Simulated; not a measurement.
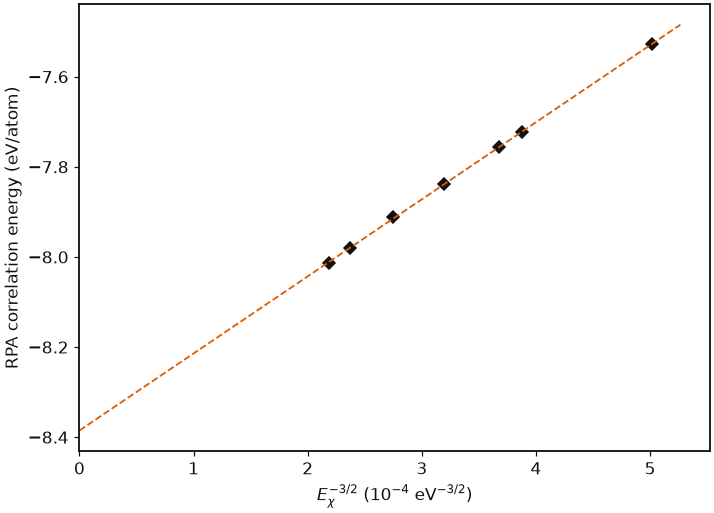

RPA correlation energy at response cutoffs from 158 to 275 eV.
System: C (P-1, 2 atoms in the cell).
Method: unnamed-code-dev, RPA correlation and exact exchange on PBE orbitals, norm-conserving pseudopotentials; cutoff 1116 eV, 73 empty bands, 2×2×2 k-mesh.

Question: Extrapolate to the basis limit.

Answer: About −8.39 eV per atom by a fit through all points (−8.42 from the last two alone), at the number of bands used. The largest cutoff gives −8.01, so about 370 meV per atom (4.4 %) is still missing. The error falls as the cutoff to the power −3/2, which is why the points lie on a line here.
